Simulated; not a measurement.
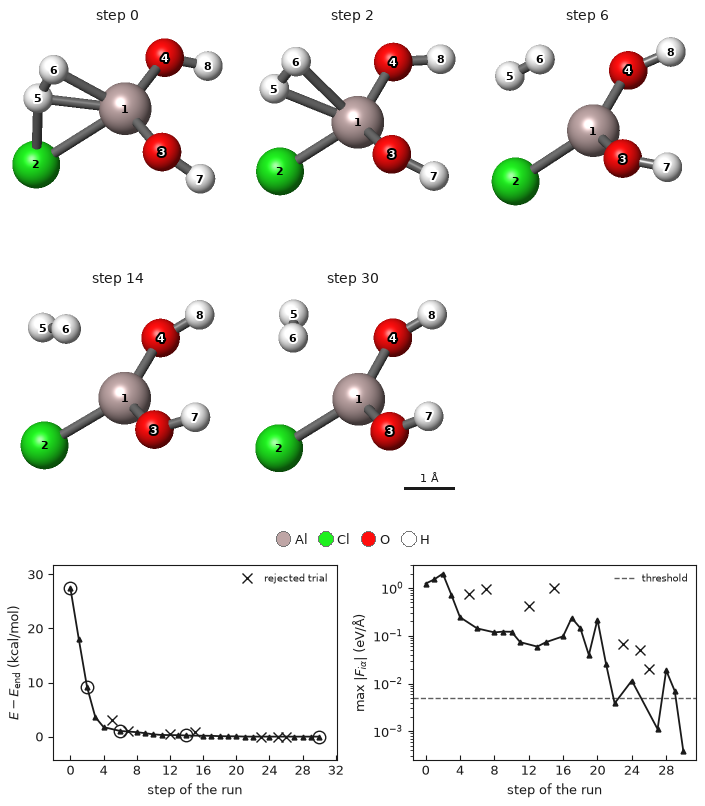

Frames of a relaxation of AlH4O2Cl (started from a transition state, displaced along its imaginary mode), marked on the history of the run. A ball-and-stick model, seen from a free direction.

Theory: RKS PBE0-D4/def2-TZVP.

Input file:
```yaml
crystal:
  periodic: [false, false, false]
  atoms:
    - {symbol: Al, position_ang: [0.035220, 0.089225, 0.010464]}
    - {symbol: Cl, position_ang: [0.388121, -2.215054, -0.240786]}
    - {symbol: O, position_ang: [-0.343815, 0.860715, -1.436645]}
    - {symbol: O, position_ang: [-0.613649, 0.490892, 1.545221]}
    - {symbol: H, position_ang: [1.503236, -0.919231, 0.031341]}
    - {symbol: H, position_ang: [1.771985, -0.155140, 0.148897]}
    - {symbol: H, position_ang: [-1.236254, 1.047497, -1.729852]}
    - {symbol: H, position_ang: [-1.504845, 0.801196, 1.671360]}
basis:
  gaussian: {orbitals: def2-TZVP}
hamiltonian: {xc: pbe0, dispersion: d4}
relax: {f_tol: 0.005, max_steps: 200}
```

Launched with:
```bash
dft run in.yaml --threads 4 --pin off --events-out ev --progress --plain --max-ram 9574MiB
```

### Describe the path.

The atom that moves furthest after the best rigid fit is H5 (1.08 Å). By element the largest moves are H 1.08 Å, Al 0.73 Å, Cl 0.57 Å, O 0.45 Å. Near-neighbour distances that change, for instance: Cl2–H5 1.731 → 3.240 Å, Al1–H6 1.759 → 2.342 Å, Al1–H5 1.781 → 2.342 Å, Al1–Cl2 2.345 → 2.081 Å. Bonds break, among them: Al1–H5 (1.78 → 2.34 Å), Al1–H6 (1.76 → 2.34 Å). Among the angles between lasting bonds that change: Cl2–Al1–O3 113.1° → 116.9°. Among other motions, groups turn about Al1–O3 by about 65°, Al1–O4 by about 50°. The energy falls by 27.4 kcal/mol in 23 accepted moves (30 points after the start). Largest force component: 1.2 eV/Å at the start, 0.00038 eV/Å at the end. The line search rejected the trial steps at points 5, 7, 12, 15, 23, 25, 26 of the run, counted from 0. The forces were under the threshold at step 22 (counted from 0), but the run went on from there. From step 0 to 2: Al1 moves most (0.37 Å), energy −18.2 kcal/mol. From step 2 to 6: H5 moves most (0.35 Å), energy −8.16 kcal/mol. From step 6 to 14: H atoms move most (0.27 Å), energy −0.83 kcal/mol. From step 14 to 30: H5 moves most (0.40 Å), energy −0.21 kcal/mol.

The PBE0-D4/def2-TZVP run behind this (8 atoms in its input) took 1.8 min on 4 threads of Intel Xeon at 2.5 GHz. The host was shared, and the program was a development build.
